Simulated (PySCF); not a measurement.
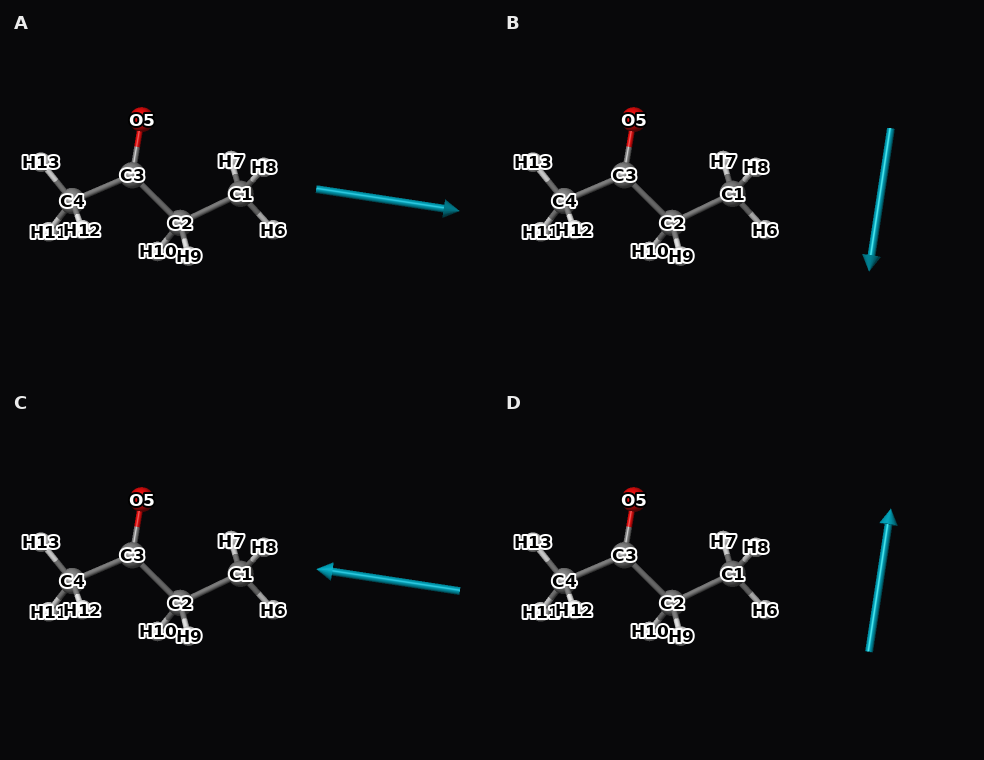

The same molecule four times, each with an arrow. Computed geometry: PBE0-D3(BJ)/def2-SVP optimisation. No frequency run is at hand to confirm it as a minimum. Method: HF/def2-SVPD, gas phase (PySCF 2.14.0).

Which arrow points along the dipole moment, from the negative to the positive end?

Answer. B. The dipole moment is 3.27 D; it points from the side of O5 to the side of H9, H10, H11, H12 (the outermost atoms at the two ends).

Time and hardware: the TDDFT HF/def2-SVPD run behind this (13 atoms in its input) took 8.3 s of wall time on one thread of Arm Neoverse V2, with a peak memory of 0.68 GiB. The host was shared with other jobs.
